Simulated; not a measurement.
# Two runs on Si₃H₂O₆

System: Si₃H₂O₆, charge +1, multiplicity 2, SMILES O[Si]12O[Si]3O[Si](O)(O1)[O+]32.
Method of run A: UKS PBE-D4/def2-SVP.

Text and figures count atoms from 1; the logs count them from 0 in places.

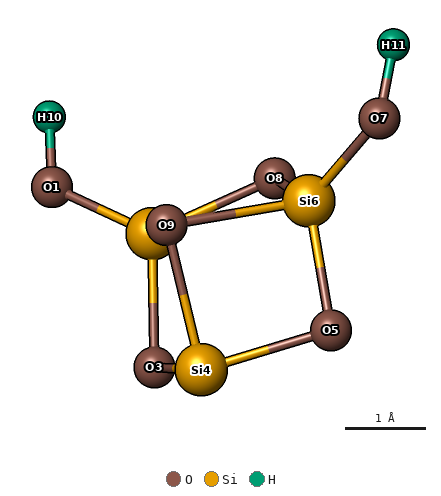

The input geometry (ball-and-stick view, seen at a tilt; atoms are numbered from 1 in the order of the input).

### Input, run A
```yaml
crystal:
  periodic: [false, false, false]
  atoms:
    - { symbol: O, position_ang: [-1.83532361, 2.05697809, 0.71394121] }
    - { symbol: Si, position_ang: [-0.9310628, 0.91998259, 0.04058899] }
    - { symbol: O, position_ang: [-1.77589719, -0.2082091, -0.88764759] }
    - { symbol: Si, position_ang: [-0.86865383, -1.56649571, -0.40040144] }
    - { symbol: O, position_ang: [0.71297865, -1.55049294, -1.03571656] }
    - { symbol: Si, position_ang: [1.2778959, -0.27134186, -0.09082293] }
    - { symbol: O, position_ang: [2.7801824, -0.43222989, 0.43936543] }
    - { symbol: O, position_ang: [0.6309661, 1.22844602, -0.53038258] }
    - { symbol: O, position_ang: [-0.20609768, -0.48974169, 0.97542446] }
    - { symbol: H, position_ang: [-1.5042765, 2.91936526, 1.03060848] }
    - { symbol: H, position_ang: [3.34745857, 0.30275924, 0.74197252] }
magnetization:
  spin_polarized: true
  initial_magnetization: 1
total_charge: 1
basis:
  gaussian: { orbitals: def2-SVP }
hamiltonian:
  xc: pbe
  dispersion: d4
relax:
  f_tol: 0.002
  max_steps: 150
```

Command:
```bash
dft run input.yaml --threads 4 --pin off --max-ram 10240MiB --backend cpu --events-out ev --progress --plain --runs-dir out
```

Hardware: 4 threads of Arm Neoverse V2, 24 GiB of memory available, shared host.

### Output, shortened to warnings, some set-up lines, iterations and results (run A)
```
[...]
mean field evaluation 1: about -35871.5511 eV, gradient 1.0e2 eV
mean field evaluation 2: about -35737.9436 eV, gradient 2.0e2 eV
mean field evaluation 4: about -35905.4406 eV, gradient 2.4e1 eV
mean field evaluation 8: about -35907.5143 eV, gradient 2.5e-1 eV
mean field evaluation 16: about -35907.4035 eV, gradient 6.1e-4 eV
relax step   1: F+E_penalty+E_count = -35907.82031884 eV  Δ(F+E_penalty+E_count) = +0.000e0 eV  max|allowed force component| = 1.166e-2 eV/Å  Δτ_max = 0.0000 Å  (33 SCF …
relax step   2: F+E_penalty+E_count = -35907.82033616 eV  Δ(F+E_penalty+E_count) = -1.732e-5 eV  max|allowed force component| = 6.652e-3 eV/Å  Δτ_max = 0.0017 Å  (24 SCF …
relax step   3: F+E_penalty+E_count = -35907.82035638 eV  Δ(F+E_penalty+E_count) = -2.022e-5 eV  max|allowed force component| = 4.310e-3 eV/Å  Δτ_max = 0.0047 Å  (27 SCF …
mean field evaluation 32: about -35907.4035 eV, gradient 4.3e-2 eV
relax step   4: F+E_penalty+E_count = -35907.82035811 eV  Δ(F+E_penalty+E_count) = -1.728e-6 eV  max|allowed force component| = 3.136e-3 eV/Å  Δτ_max = 0.0010 Å  (24 SCF …
relax step   5: F+E_penalty+E_count = -35907.82035968 eV  Δ(F+E_penalty+E_count) = -1.571e-6 eV  max|allowed force component| = 1.388e-3 eV/Å  Δτ_max = 0.0004 Å  (23 SCF …
1562 factors; their error is unknown
mean field -35907.40354596 eV, -1319.5727414019 hartree, gradient 2.2e-5 eV, S^2 0.751540; 1 other end points of the search recorded, 0 dependent functions left out
the calculation of the forces begins
reference -35907.40358573 eV, -1319.5727428632 hartree; 46, 45 occupied and 102, 103 virtual orbitals, 1562 factors
Total energy: -35907.82039945 eV, -1319.5880604848 hartree
Atom 0 at    -1.833103     2.057818     0.713756 Å, force    -0.001388    -0.000059    -0.000306 eV/Å
Atom 1 at    -0.931422     0.919436     0.039245 Å, force    -0.000017     0.000453     0.000044 eV/Å
Atom 2 at    -1.776703    -0.209304    -0.888013 Å, force    -0.000009     0.000036     0.000347 eV/Å
Atom 3 at    -0.868797    -1.566827    -0.399785 Å, force    -0.000276    -0.000501    -0.000267 eV/Å
Atom 4 at     0.712472    -1.551752    -1.036095 Å, force     0.000066    -0.000002     0.000342 eV/Å
Atom 5 at     1.277512    -0.271872    -0.092166 Å, force     0.000397     0.000222     0.000022 eV/Å
Atom 6 at     2.779655    -0.429906     0.439341 Å, force     0.000669    -0.001169    -0.000433 eV/Å
Atom 7 at     0.630129     1.227207    -0.533189 Å, force    -0.000070    -0.000203     0.000673 eV/Å
Atom 8 at    -0.206283    -0.489981     0.974472 Å, force     0.000338     0.000706    -0.000627 eV/Å
Atom 9 at    -1.498103     2.917486     1.033678 Å, force     0.000656    -0.000014     0.000072 eV/Å
Atom 10 at     3.342812     0.306715     0.745687 Å, force    -0.000365     0.000532     0.000132 eV/Å
Dipole moment:     0.212564     0.344593     0.449157 e Å
```

For run B the input was changed thus:
```diff
-  xc: pbe
-  dispersion: d4
+  xc: lda
```

Predict how the results change.

The total energies belong to different models, so their difference says nothing on which is more stable or more accurate. The functional changes from PBE to LDA.

### Output, shortened to warnings, some set-up lines, iterations and results (run B)
```
[...]
mean field evaluation 1: about -35716.7537 eV, gradient 1.0e2 eV
mean field evaluation 2: about -35579.7573 eV, gradient 2.0e2 eV
mean field evaluation 4: about -35749.8029 eV, gradient 2.4e1 eV
mean field evaluation 8: about -35751.9347 eV, gradient 2.3e-1 eV
mean field evaluation 16: about -35751.8242 eV, gradient 5.7e-4 eV
[... 8 lines ...]
mean field evaluation 64: about -35751.8851 eV, gradient 1.8e-4 eV
relax step   8: F+E_penalty+E_count = -35751.88507986 eV  Δ(F+E_penalty+E_count) = -1.130e-5 eV  max|allowed force component| = 1.287e-2 eV/Å  Δτ_max = 0.0042 Å  (26 SCF …
relax step   9: F+E_penalty+E_count = -35751.88509133 eV  Δ(F+E_penalty+E_count) = -1.146e-5 eV  max|allowed force component| = 3.720e-3 eV/Å  Δτ_max = 0.0015 Å  (23 SCF …
relax step  10: F+E_penalty+E_count = -35751.88509256 eV  Δ(F+E_penalty+E_count) = -1.236e-6 eV  max|allowed force component| = 4.990e-4 eV/Å  Δτ_max = 0.0004 Å  (22 SCF …
mean field evaluation 96: about -35751.8851 eV, gradient 4.3e-5 eV
mean field -35751.88509256 eV, -1313.8575436535 hartree, gradient 2.6e-5 eV, S^2 0.751008; 1 other end points of the search recorded, 0 dependent functions left out
the calculation of the forces begins
reference -35751.88512918 eV, -1313.8575449994 hartree; 46, 45 occupied and 102, 103 virtual orbitals, 1562 factors
Total energy: -35751.88512918 eV, -1313.8575449994 hartree
Atom 0 at    -1.809222     2.039375     0.707216 Å, force    -0.000213     0.000162     0.000061 eV/Å
Atom 1 at    -0.921251     0.915548     0.037321 Å, force     0.000491    -0.000273    -0.000038 eV/Å
Atom 2 at    -1.753059    -0.206976    -0.876746 Å, force     0.000005    -0.000354     0.000026 eV/Å
Atom 3 at    -0.860079    -1.551784    -0.389628 Å, force    -0.000064    -0.000071    -0.000432 eV/Å
Atom 4 at     0.702560    -1.531325    -1.022833 Å, force    -0.000295    -0.000192     0.000043 eV/Å
Atom 5 at     1.268551    -0.265442    -0.092952 Å, force    -0.000499     0.000261     0.000020 eV/Å
Atom 6 at     2.750667    -0.419836     0.435945 Å, force     0.000257    -0.000092     0.000034 eV/Å
Atom 7 at     0.622036     1.212512    -0.536016 Å, force     0.000034     0.000069    -0.000055 eV/Å
Atom 8 at    -0.199790    -0.475765     0.954736 Å, force     0.000124     0.000222     0.000077 eV/Å
Atom 9 at    -1.540218     2.919884     1.035940 Å, force     0.000039     0.000156     0.000135 eV/Å
Atom 10 at     3.367976     0.272828     0.743948 Å, force     0.000121     0.000112     0.000130 eV/Å
Dipole moment:     0.234306     0.381142     0.483284 e Å
```

### The two runs side by side

```csv
quantity,run A,run B
outcome,converged,converged
total energy (hartree),−1319.588060,−1313.857545
⟨S²⟩,0.752,0.751
largest force (eV/Å),0.001,0.001
basis functions,148,148
wall time (shared host),18 s,18 s
```
